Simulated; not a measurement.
Consider CdF2 monolayer (1T).

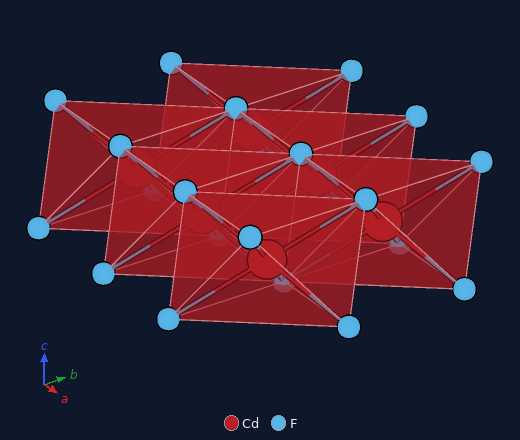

The structure (cadmium red, fluorine blue). 2×1×1 cells are drawn. Some periodic images of atoms are drawn too.

The cell holds 3 atoms: 1 Cd and 2 F. Cell: a = 3.440 Å, b = 3.440 Å, c = 27.600 Å, α = 90.0°, β = 90.0°, γ = 120.0°. It derives from CdF2. Vacuum lies along c.

```xyz
3
Lattice="3.4402 0.0000 0.0000 -1.7201 2.9793 0.0000 0.0000 0.0000 27.6000" Properties=species:S:1:pos:R:3
Cd    0.0000    0.0000   10.0000
F     0.0000    1.9862   10.9730
F     1.7201    0.9931    9.0270
```

Level of theory: DFT LDA, scalar-relativistic, plane waves, PAW; PAW set soft_1. Run with cutoff 420 eV, 12×12×1 k-mesh, 6×6×1 q-mesh, fixed occupations, PAW set soft 1. Values taken over the cell's volume include its vacuum. In a sheet or slab the interpolated bending branch near Γ is rough, since the rotational sum rule isn't imposed. The PAW files were made for PBE and serve the other functionals too. The starting cell was built on a prototype and not taken from a measurement.

Interpolated from a 6×6×1 q mesh, with the LO-TO term (at Γ the limit along the path; where Γ stands inside the path, tables give the limit on arrival).

What does the calculation give for the phonon branches?

With 3 atoms in the cell there are 9 branches, three of them acoustic and zero at Γ. The masses differ by a factor of 5.9 (Cd against F): the 6 top branches, three for each F, split off, and on this path no mode lies between 159 and 220 cm⁻¹. The highest branch reaches 396 cm⁻¹ on this path, between Γ and M. No branch goes imaginary on this path.

Phonon branches along the path, in cm⁻¹:

```tsv
point	branch 1	branch 2	branch 3	branch 4	branch 5	branch 6	branch 7	branch 8	branch 9
Γ	0	0	0	257	257	295	295	310	325
M	47	93	159	220	241	283	340	341	389
K	49	145	145	234	234	282	341	341	388
Γ	0	0	0	257	257	295	295	310	325
```

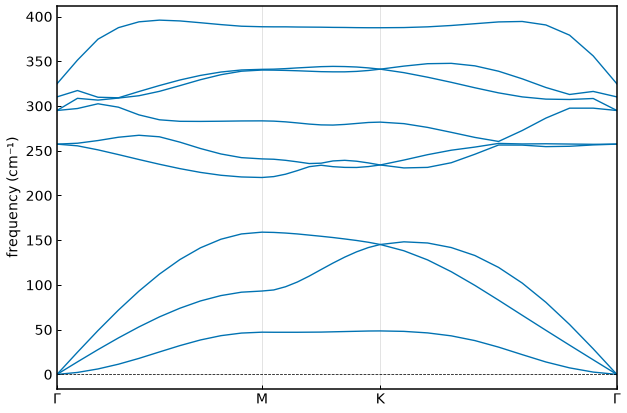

Phonon branches along the path.

Run time: 11 min on 4 threads of Arm Neoverse V1, shared host (DFPT phonons, LDA, CdF2, 3 atoms, k-mesh 12×12×1, cutoff 420 eV, q-mesh 6×6×1).

[Logs are printed without paths, hosts, clocks, repeated set-up lines and the standing remarks that a program may print on its own settings, such as how far it seeks lower states.]

[Hosts, paths, dates, database ids (printed as entryN), source tags and the programs' standing remarks are cut or masked in the printed files.]
